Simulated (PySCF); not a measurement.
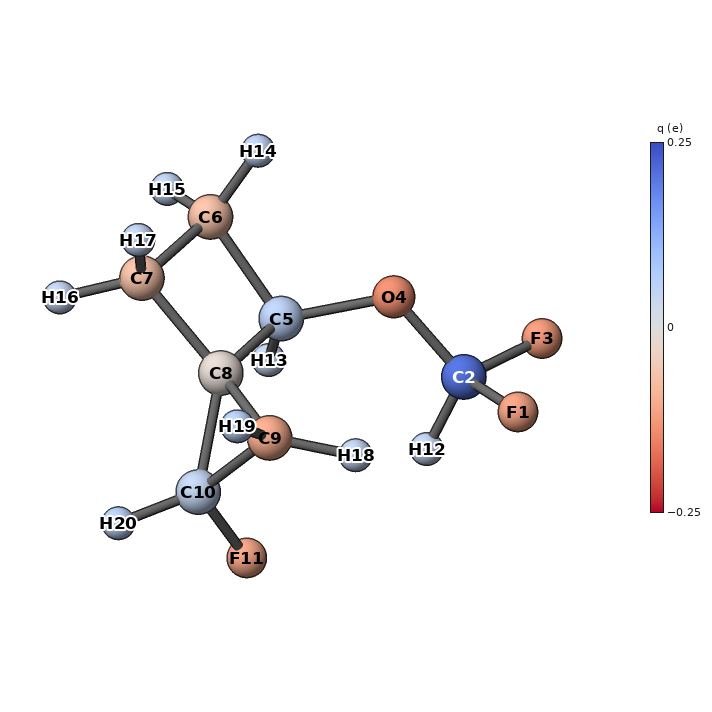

Atoms are coloured by their Hirshfeld charges. The computed structure is the end point of a GFN2-xTB optimisation. No frequency run is at hand to confirm it as a minimum. Properties computed with PBE0/pcSseg-1, gas phase (PySCF 2.14.0).

Give the Hirshfeld charges atom by atom.

```
atom  value (e)
  F1      −0.11
  C2       0.20
  F3      −0.12
  O4      −0.13
  C5       0.05
  C6      −0.07
  C7      −0.07
  C8      −0.01
  C9      −0.10
 C10       0.04
 F11      −0.11
 H12       0.04
 H13       0.04
 H14       0.05
 H15       0.05
 H16       0.04
 H17       0.04
 H18       0.04
 H19       0.06
 H20       0.06
```

The PBE0/pcSseg-1 NMR shielding run behind this (20 atoms in its input) took 3.3 min of wall time on one thread of Intel Xeon at 2.5 GHz, with a peak memory of 1.1 GiB. The host was shared with other jobs, which can slow a run.
